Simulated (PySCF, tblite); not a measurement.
# PH3O3: metal-cation adducts, part 2 of 4

tblite 0.8.0 and PySCF 2.14.0. Atoms count from 0. The steps go on from the part before.

## 9. Geometry optimisation with GFN2-xTB

This step treats AuH₃O₃P+, `O=[PH](O)O.[Au+]`.

What the job is given:

```
{"job": {"kind": "relax", "xc": "GFN2-xTB", "basis": "xTB"}, "charge": 1, "multiplicity": 1}
O      0.475900    -0.687300    -1.499500
P     -0.149300    -0.323500    -0.218300
O     -0.956200     1.039200    -0.219300
O      0.891100    -0.127900     1.020000
H     -1.034300    -1.263300     0.395000
H     -1.132500     1.415700     0.648000
H      1.791900     0.010800     0.700700
Au     1.305400    -1.310400    -3.331800
```

Standard output:

```text
step      E/eV     max force
  0    -537.70405    3.802
  1    -537.83784    1.654
  2    -537.88544    0.816
  3    -537.93152    0.735
  4    -537.95262    0.633
  5    -537.99040    0.325
  6    -537.99543    0.220
  7    -538.00101    0.202
  8    -538.00490    0.243
  9    -538.01192    0.288
 10    -538.01723    0.213
 11    -538.02278    0.278
 12    -538.02834    0.311
 13    -538.03643    0.350
 14    -538.04686    0.457
 15    -538.05880    0.462
 16    -538.07330    0.447
 17    -538.09225    0.603
 18    -538.11432    0.486
 19    -538.13010    0.716
 20    -538.15114    0.648
 21    -538.17080    0.379
 22    -538.19396    0.435
 23    -538.21794    0.425
 24    -538.24174    0.370
 25    -538.25841    0.232
 26    -538.26512    0.289
 27    -538.26919    0.332
 28    -538.27459    0.240
 29    -538.29197    0.268
 30    -538.29868    0.225
 31    -538.30258    0.225
 32    -538.30563    0.201
 33    -538.31029    0.210
 34    -538.32030    0.328
 35    -538.32953    0.211
 36    -538.33309    0.246
 37    -538.33360    0.405
 38    -538.33561    0.125
 39    -538.33667    0.112
 40    -538.33862    0.182
 41    -538.33992    0.157
 42    -538.34104    0.102
 43    -538.34209    0.118
 44    -538.34349    0.123
 45    -538.34505    0.123
 46    -538.34613    0.084
 47    -538.34661    0.070
 48    -538.34690    0.062
 49    -538.34729    0.061
 50    -538.34814    0.100
 51    -538.34975    0.132
 52    -538.35176    0.141
 53    -538.35329    0.121
 54    -538.35403    0.066
 55    -538.35423    0.049
 56    -538.35454    0.048
 57    -538.35492    0.055
 58    -538.35518    0.038
 59    -538.35528    0.026
 60    -538.35532    0.024
 61    -538.35535    0.020
 62    -538.35539    0.016
 63    -538.35542    0.010
 64    -538.35543    0.012
 65    -538.35545    0.013
 66    -538.35547    0.012
 67    -538.35548    0.008
```

Step by step: (not every step is listed)

| step | energy from step 0 (eV) | largest force (eV/Å) |
| --- | --- | --- |
| 0 | 0.0000 | 3.8021 |
| 1 | -0.1338 | 1.6543 |
| 2 | -0.1814 | 0.8163 |
| 3 | -0.2275 | 0.7350 |
| 4 | -0.2486 | 0.6333 |
| 5 | -0.2863 | 0.3253 |
| 6 | -0.2914 | 0.2201 |
| 7 | -0.2970 | 0.2023 |
| 8 | -0.3008 | 0.2433 |
| 13 | -0.3324 | 0.3502 |
| 18 | -0.4103 | 0.4857 |
| 23 | -0.5139 | 0.4253 |
| 28 | -0.5705 | 0.2404 |
| 33 | -0.6062 | 0.2103 |
| 38 | -0.6316 | 0.1247 |
| 43 | -0.6380 | 0.1180 |
| 48 | -0.6428 | 0.0618 |
| 53 | -0.6492 | 0.1214 |
| 58 | -0.6511 | 0.0381 |
| 62 | -0.6513 | 0.0160 |
| 63 | -0.6514 | 0.0105 |
| 64 | -0.6514 | 0.0116 |
| 65 | -0.6514 | 0.0131 |
| 66 | -0.6514 | 0.0117 |
| 67 | -0.6514 | 0.0085 |

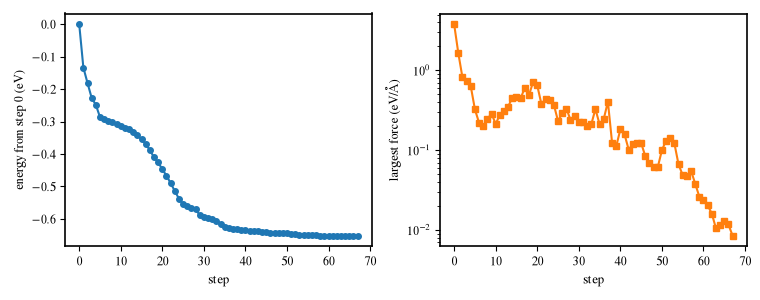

Energy and force, step by step.

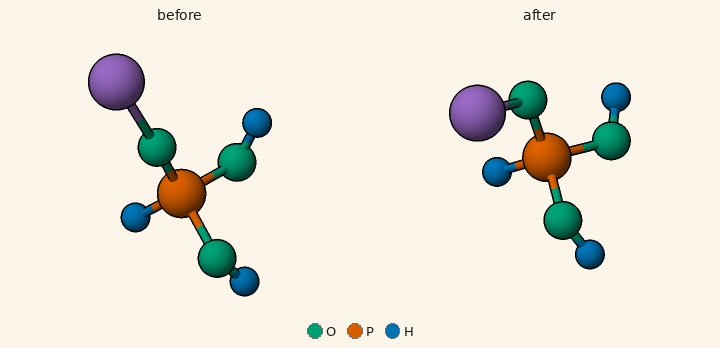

The geometry before (left) and after (right).

Distances of close pairs at the start and the end, largest changes first:

| bond | before (Å) | after (Å) | change (Å) |
| --- | --- | --- | --- |
| O0–Au7 | 2.106 | 2.006 | -0.100 |
| P1–O3 | 1.629 | 1.556 | -0.074 |
| P1–H4 | 1.429 | 1.371 | -0.058 |
| O0–P1 | 1.471 | 1.511 | +0.040 |
| P1–O2 | 1.584 | 1.552 | -0.031 |
| O3–H6 | 0.966 | 0.962 | -0.004 |
| O2–H5 | 0.962 | 0.963 | +0.002 |

The final coordinates are the input of the step that follows.

## 10. Vibrational analysis with GFN2-xTB

What the job is given:

```
{"job": {"kind": "ir", "xc": "GFN2-xTB", "basis": "xTB"}, "charge": 1, "multiplicity": 1}
O      0.942225    -0.787912    -1.304920
P      0.071284    -0.360572    -0.146562
O     -0.877143     0.793353    -0.569570
O      0.939830     0.196460     1.017498
H     -0.680973    -1.406543     0.321495
H     -1.244050     1.354532     0.122336
H      1.747463    -0.268091     1.257115
Au     0.293362    -0.768012    -3.202605
```

Standard output:

```text
mode    cm-1     km/mol
  1      45.6     10.47
  2      72.8      4.74
  3     217.8     10.36
  4     291.3     41.06
  5     338.6    301.78
  6     379.9     15.54
  7     444.5     48.18
  8     487.4    100.86
  9     803.1    105.96
 10     830.0    118.64
 11     893.7     45.87
 12     900.4     51.97
 13     920.3    156.94
 14     972.1    377.13
 15    1090.3    460.14
 16    2466.8     76.88
 17    3491.7    157.26
 18    3512.7    167.29
ZPE 108.615  H(298)-E 129.496  G(298)-E 21.435 kJ/mol  S 362.44 J/(mol K)
```

Which atoms move in the most intense modes:

| cm⁻¹ | km/mol | atoms |
| --- | --- | --- |
| 339 | 301.8 | H6 55 %, H5 32 % |
| 803 | 106.0 | H6 60 %, H5 22 % |
| 830 | 118.6 | H5 57 %, H6 16 %, H4 14 % |
| 920 | 156.9 | H4 51 %, O0 12 %, O3 12 % |
| 972 | 377.1 | P1 44 %, O2 32 %, O3 18 % |
| 1090 | 460.1 | O0 56 %, P1 40 % |
| 3492 | 157.3 | H5 94 % |
| 3513 | 167.3 | H6 94 % |

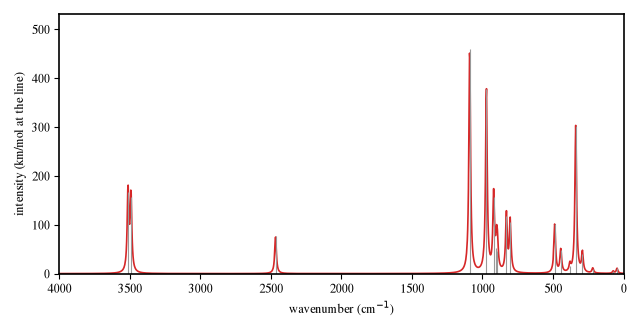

The infrared spectrum from these modes, unscaled. Lines are broadened to a width of 14 cm⁻¹ (Lorentzian).

## 11. Relaxing the molecule at PBE0-D3(BJ)/def2-SVP

This step treats AuH₃O₃P+, `O=[PH](O)O.[Au+]`.

Settings changed since step 10:

```diff
@@ -1,2 +1,2 @@
-{"job": {"kind": "ir", "xc": "GFN2-xTB", "basis": "xTB"}, "charge": 1, "multiplicity": 1}
+{"job": {"xc": "PBE0", "basis": "def2-SVP", "d3": "d3bj", "grid": 1, "kind": "geom"}, "charge": 1, "multiplicity": 1}
 O      0.942225    -0.787912    -1.304920
```

Standard output:

```text
step   0  E = -703.69474643  max force = 0.017691
step   1  E = -703.69851731  max force = 0.006059
step   2  E = -703.69887752  max force = 0.001536
step   3  E = -703.69904548  max force = 0.001408
step   4  E = -703.69922523  max force = 0.002583
step   5  E = -703.69953961  max force = 0.004097
step   6  E = -703.69977590  max force = 0.003445
step   7  E = -703.70009528  max force = 0.002970
step   8  E = -703.70022273  max force = 0.003061
step   9  E = -703.70036191  max force = 0.001228
step  10  E = -703.70041482  max force = 0.000485
step  11  E = -703.70042509  max force = 0.000399
optimisation converged
```

Run time: 55 s. Hardware: 1 thread of Arm Neoverse V2, shared host.

Relaxation path:

| step | energy from step 0 (eV) | largest force component (eV/Å) |
| --- | --- | --- |
| 0 | 0.0000 | 0.9097 |
| 1 | -0.1026 | 0.3116 |
| 2 | -0.1124 | 0.0790 |
| 3 | -0.1170 | 0.0724 |
| 4 | -0.1219 | 0.1328 |
| 5 | -0.1304 | 0.2107 |
| 6 | -0.1369 | 0.1771 |
| 7 | -0.1455 | 0.1527 |
| 8 | -0.1490 | 0.1574 |
| 9 | -0.1528 | 0.0631 |
| 10 | -0.1542 | 0.0249 |
| 11 | -0.1545 | 0.0205 |

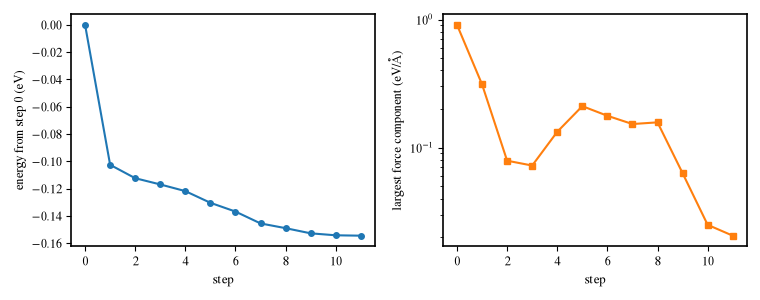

Energy and largest force along the relaxation.

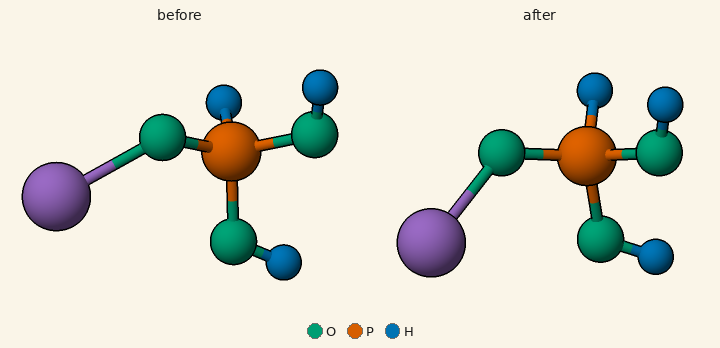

The geometry before (left) and after (right).

Distances of close pairs at the start and the end, largest changes first:

| bond | before (Å) | after (Å) | change (Å) |
| --- | --- | --- | --- |
| O0–Au7 | 2.006 | 2.062 | +0.056 |
| P1–H4 | 1.371 | 1.404 | +0.033 |
| P1–O3 | 1.556 | 1.582 | +0.027 |
| P1–O2 | 1.552 | 1.575 | +0.023 |
| O0–P1 | 1.511 | 1.521 | +0.010 |
| O3–H6 | 0.962 | 0.970 | +0.008 |
| O2–H5 | 0.963 | 0.970 | +0.007 |

The end geometry stands in the next job.

| at the end point | value |
| --- | --- |
| point group (found at 0.08 Å tolerance) | C1 |
| rotational constants (GHz, main isotopes) | 6.046, 0.803, 0.771 |

## 12. Harmonic vibrations (AuH₃O₃P+): PBE0-D3(BJ)/def2-SVP

What the job is given:

```
{"job": {"xc": "PBE0", "basis": "def2-SVP", "d3": "d3bj", "grid": 2, "kind": "hessian"}, "charge": 1, "multiplicity": 1}
O      0.432428    -0.990201    -1.504057
P      0.013833    -0.485918    -0.132032
O     -1.143806     0.572663    -0.272856
O      1.121967     0.282084     0.696144
H     -0.415747    -1.594762     0.613590
H     -1.314775     1.175295     0.468180
H      1.927031    -0.194599     0.952171
Au     0.567557    -0.005243    -3.310514
```

Standard output:

```text
coarse grid: 38304 points
cycle   1  E = -701.3899271009  dE = -8.418e+00  |g| = 2.268e+00  |ddm| = 1.016e+01
cycle   2  E = -663.5935757528  dE =  3.780e+01  |g| = 8.124e+00  |ddm| = 1.456e+01
cycle   3  E = -703.4998715251  dE = -3.991e+01  |g| = 9.563e-01  |ddm| = 1.295e+01
cycle   4  E = -703.5673084620  dE = -6.744e-02  |g| = 7.895e-01  |ddm| = 1.375e+00
cycle   5  E = -703.6950921695  dE = -1.278e-01  |g| = 1.217e-01  |ddm| = 6.189e-01
cycle   6  E = -703.6983659699  dE = -3.274e-03  |g| = 9.430e-02  |ddm| = 1.895e-01
cycle   7  E = -703.7002258389  dE = -1.860e-03  |g| = 3.160e-02  |ddm| = 1.047e-01
cycle   8  E = -703.7004089379  dE = -1.831e-04  |g| = 8.502e-03  |ddm| = 3.237e-02
cycle   9  E = -703.7004243299  dE = -1.539e-05  |g| = 1.959e-03  |ddm| = 8.867e-03
cycle  10  E = -703.7004249583  dE = -6.284e-07  |g| = 8.010e-04  |ddm| = 1.941e-03
final grid: 77256 points
cycle  11  E = -703.7004419517  dE =  1.129e-07  |g| = 1.181e-03  |ddm| = 1.518e-03
cycle  12  E = -703.7004415934  dE =  3.583e-07  |g| = 1.829e-03  |ddm| = 2.024e-03
cycle  13  E = -703.7004422116  dE = -6.182e-07  |g| = 5.505e-05  |ddm| = 1.223e-03
cycle  14  E = -703.7004422121  dE = -5.389e-10  |g| = 1.957e-05  |ddm| = 5.585e-05
cycle  15  E = -703.7004422122  dE = -7.822e-11  |g| = 7.283e-06  |ddm| = 2.533e-05
converged SCF energy = -703.7004422122

mode    cm-1
  1      48.6
  2      70.3
  3     244.3
  4     278.8
  5     333.1
  6     383.8
  7     411.7
  8     503.0
  9     859.9
 10     878.9
 11     941.0
 12     953.7
 13    1020.7
 14    1067.0
 15    1188.8
 16    2567.5
 17    3823.9
 18    3830.6
ZPE 116.071  H(298)-E 136.726  G(298)-E 28.703 kJ/mol  S 362.31 J/(mol K)
```

Wall time 2 min (1 thread of Arm Neoverse V2, shared host); peak memory 1.6 GiB.

Zero-point energy 116.07 kJ/mol (xTB gave 108.61).

## 13. Single point (AuH₃O₃P+): wB97X-D3(BJ)/def2-TZVP

Geometry: PBE0-D3(BJ)/def2-SVP.

Settings changed since step 12:

```diff
@@ -1,2 +1,2 @@
-{"job": {"xc": "PBE0", "basis": "def2-SVP", "d3": "d3bj", "grid": 2, "kind": "hessian"}, "charge": 1, "multiplicity": 1}
+{"job": {"kind": "sp", "xc": "wB97X", "basis": "def2-TZVP", "d3": "d3bj", "grid": 2}, "charge": 1, "multiplicity": 1}
 O      0.432428    -0.990201    -1.504057
```

Standard output:

```text
coarse grid: 38304 points
cycle   1  E = -702.8566748052  dE = -1.216e+01  |g| = 2.459e+00  |ddm| = 8.359e+00
cycle   2  E = -669.1696426544  dE =  3.369e+01  |g| = 7.085e+00  |ddm| = 1.324e+01
cycle   3  E = -703.5867485538  dE = -3.442e+01  |g| = 1.545e+00  |ddm| = 1.295e+01
cycle   4  E = -704.4710773181  dE = -8.843e-01  |g| = 7.893e-01  |ddm| = 2.886e+00
cycle   5  E = -704.5894477306  dE = -1.184e-01  |g| = 1.070e-01  |ddm| = 5.544e-01
cycle   6  E = -704.5941113376  dE = -4.664e-03  |g| = 6.273e-02  |ddm| = 1.577e-01
cycle   7  E = -704.5951143386  dE = -1.003e-03  |g| = 2.642e-02  |ddm| = 5.745e-02
cycle   8  E = -704.5953671390  dE = -2.528e-04  |g| = 1.017e-02  |ddm| = 3.840e-02
cycle   9  E = -704.5953962737  dE = -2.913e-05  |g| = 3.238e-03  |ddm| = 1.216e-02
cycle  10  E = -704.5954038846  dE = -7.611e-06  |g| = 2.457e-03  |ddm| = 7.613e-03
final grid: 77256 points
cycle  11  E = -704.5953940510  dE = -2.243e-06  |g| = 2.370e-03  |ddm| = 5.261e-03
cycle  12  E = -704.5953945707  dE = -5.197e-07  |g| = 2.728e-03  |ddm| = 3.229e-03
cycle  13  E = -704.5953958586  dE = -1.288e-06  |g| = 4.511e-04  |ddm| = 1.644e-03
cycle  14  E = -704.5953960367  dE = -1.780e-07  |g| = 2.600e-04  |ddm| = 1.005e-03
cycle  15  E = -704.5953962037  dE = -1.670e-07  |g| = 6.364e-05  |ddm| = 2.199e-03
cycle  16  E = -704.5953962049  dE = -1.237e-09  |g| = 1.921e-05  |ddm| = 1.101e-04
converged SCF energy = -704.5953962049
```

Wall time 11 s (1 thread of Arm Neoverse V2, shared host); peak memory 0.8 GiB.

## 14. Relaxing the molecule with GFN2-xTB

This step treats H3NaO3P+, `O=[PH](O)O.[Na+]`.

What the job is given:

```
{"job": {"kind": "relax", "xc": "GFN2-xTB", "basis": "xTB"}, "charge": 1, "multiplicity": 1}
O      0.475900    -0.687300    -1.499500
P     -0.149300    -0.323500    -0.218300
O     -0.956200     1.039200    -0.219300
O      0.891100    -0.127900     1.020000
H     -1.034300    -1.263300     0.395000
H     -1.132500     1.415700     0.648000
H      1.791900     0.010800     0.700700
Na     1.429300    -1.405100    -3.605500
```

Standard output:

```text
step      E/eV     max force
  0    -441.39430    2.303
  1    -441.46173    1.171
  2    -441.49506    0.725
  3    -441.52162    0.731
  4    -441.54770    0.904
  5    -441.63713    1.826
  6    -441.73233    2.086
  7    -441.77564    0.929
  8    -441.83954    0.624
  9    -441.85701    0.355
 10    -441.86870    0.318
 11    -441.87488    0.270
 12    -441.87709    0.121
 13    -441.87820    0.125
 14    -441.88039    0.176
 15    -441.88432    0.273
 16    -441.88937    0.297
 17    -441.89286    0.191
 18    -441.89509    0.153
 19    -441.89791    0.201
 20    -441.90290    0.357
 21    -441.91131    0.498
 22    -441.92193    0.486
 23    -441.93507    0.375
 24    -441.94657    0.332
 25    -441.95684    0.444
 26    -441.96027    0.718
 27    -441.98567    0.719
 28    -442.01452    0.706
 29    -442.04187    0.745
 30    -442.06555    0.500
 31    -442.08324    0.608
 32    -442.11032    0.314
 33    -442.12860    0.611
 34    -442.13542    0.193
 35    -442.13932    0.194
 36    -442.14232    0.199
 37    -442.14612    0.175
 38    -442.15087    0.216
 39    -442.15442    0.164
 40    -442.15701    0.153
 41    -442.15972    0.287
 42    -442.16247    0.158
 43    -442.16514    0.112
 44    -442.16612    0.097
 45    -442.16643    0.095
 46    -442.16734    0.089
 47    -442.16808    0.064
 48    -442.16850    0.049
 49    -442.16868    0.042
 50    -442.16883    0.038
 51    -442.16900    0.057
 52    -442.16930    0.075
 53    -442.16974    0.071
 54    -442.17025    0.067
 55    -442.17064    0.056
 56    -442.17095    0.058
 57    -442.17124    0.066
 58    -442.17163    0.069
 59    -442.17209    0.059
 60    -442.17245    0.038
 61    -442.17262    0.035
 62    -442.17274    0.041
 63    -442.17284    0.026
 64    -442.17292    0.025
 65    -442.17297    0.023
 66    -442.17302    0.026
 67    -442.17310    0.040
 68    -442.17325    0.060
 69    -442.17348    0.072
 70    -442.17368    0.045
 71    -442.17374    0.009
```

Relaxation path: (not every step is listed)

| step | energy from step 0 (eV) | largest force (eV/Å) |
| --- | --- | --- |
| 0 | 0.0000 | 2.3031 |
| 1 | -0.0674 | 1.1708 |
| 2 | -0.1008 | 0.7251 |
| 3 | -0.1273 | 0.7312 |
| 4 | -0.1534 | 0.9045 |
| 5 | -0.2428 | 1.8261 |
| 6 | -0.3380 | 2.0859 |
| 7 | -0.3813 | 0.9292 |
| 8 | -0.4452 | 0.6244 |
| 13 | -0.4839 | 0.1247 |
| 18 | -0.5008 | 0.1531 |
| 23 | -0.5408 | 0.3745 |
| 28 | -0.6202 | 0.7059 |
| 33 | -0.7343 | 0.6108 |
| 38 | -0.7566 | 0.2158 |
| 43 | -0.7708 | 0.1115 |
| 48 | -0.7742 | 0.0488 |
| 53 | -0.7754 | 0.0714 |
| 58 | -0.7773 | 0.0685 |
| 63 | -0.7785 | 0.0258 |
| 66 | -0.7787 | 0.0257 |
| 67 | -0.7788 | 0.0400 |
| 68 | -0.7790 | 0.0601 |
| 69 | -0.7792 | 0.0723 |
| 70 | -0.7794 | 0.0446 |
| 71 | -0.7794 | 0.0094 |

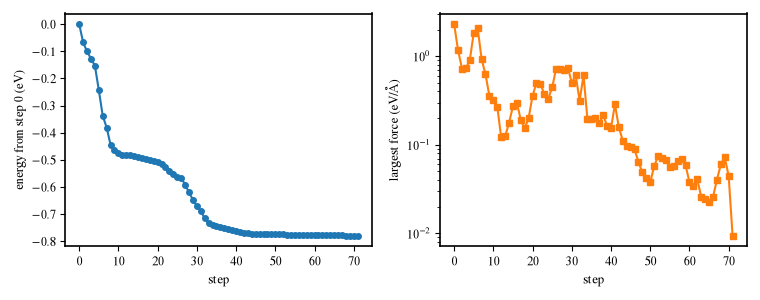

Energy and largest force along the relaxation.

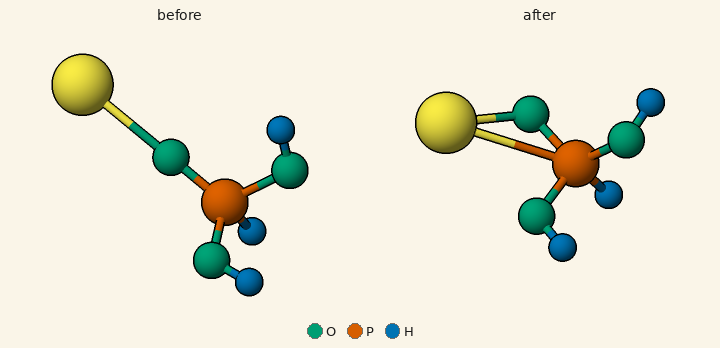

Before and after, at one scale.

Distances of close pairs at the start and the end, largest changes first:

| bond | before (Å) | after (Å) | change (Å) |
| --- | --- | --- | --- |
| P1–Na7 | 3.890 | 2.842 | -1.048 |
| O0–Na7 | 2.421 | 1.914 | -0.506 |
| P1–O3 | 1.629 | 1.573 | -0.056 |
| P1–H4 | 1.429 | 1.374 | -0.055 |
| P1–O2 | 1.584 | 1.577 | -0.006 |
| O3–H6 | 0.966 | 0.960 | -0.006 |
| O2–H5 | 0.962 | 0.963 | +0.002 |
| O0–P1 | 1.471 | 1.471 | -0.001 |

The end geometry stands in the next job.

## 15. Infrared spectrum with GFN2-xTB

What the job is given:

```
{"job": {"kind": "ir", "xc": "GFN2-xTB", "basis": "xTB"}, "charge": 1, "multiplicity": 1}
O      0.687003    -1.187392    -1.318210
P      0.053993    -0.495931    -0.185098
O     -0.799371     0.706078    -0.745968
O      1.051671     0.207094     0.807594
H     -0.794460    -1.275973     0.562525
H     -1.153262     1.297991    -0.073187
H      1.761647    -0.338769     1.153820
Na     0.508692    -0.254659    -2.980346
```

Standard output:

```text
mode    cm-1     km/mol
  1      61.8     25.49
  2      98.6     24.42
  3     279.1     18.85
  4     317.1     64.85
  5     358.9    173.62
  6     421.4     13.60
  7     437.1    144.56
  8     476.5    135.26
  9     800.6     61.26
 10     840.0     11.57
 11     875.2    238.97
 12     891.1      6.06
 13     908.0    190.04
 14     936.8    410.06
 15    1232.7    397.42
 16    2420.1     96.47
 17    3494.7    102.74
 18    3547.1    127.58
ZPE 110.037  H(298)-E 130.262  G(298)-E 29.889 kJ/mol  S 336.65 J/(mol K)
```

The strongest bands and the atoms that carry them (share of the mass-weighted mode):

| cm⁻¹ | km/mol | atoms |
| --- | --- | --- |
| 359 | 173.6 | H6 43 %, H5 22 %, O3 12 % |
| 437 | 144.6 | H5 46 %, O0 22 %, O2 20 % |
| 476 | 135.3 | P1 39 %, O0 27 %, O2 16 %, O3 14 % |
| 875 | 239.0 | O3 53 %, P1 21 % |
| 908 | 190.0 | H4 51 %, P1 18 %, H6 14 % |
| 937 | 410.1 | H5 32 %, O2 26 %, P1 18 %, H4 14 % |
| 1233 | 397.4 | O0 61 %, P1 38 % |
| 3547 | 127.6 | H6 94 % |

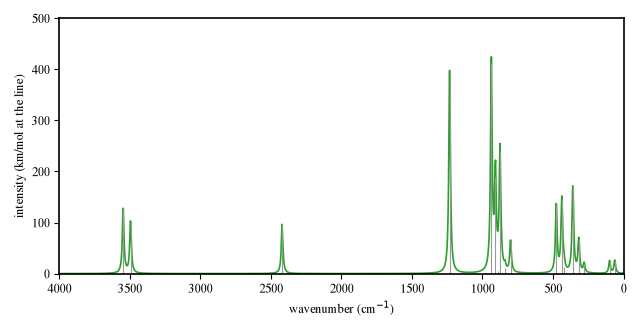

The infrared spectrum from these modes, unscaled. Lines are broadened to a width of 14 cm⁻¹ (Lorentzian).

(Continued in part 3 of 4.)
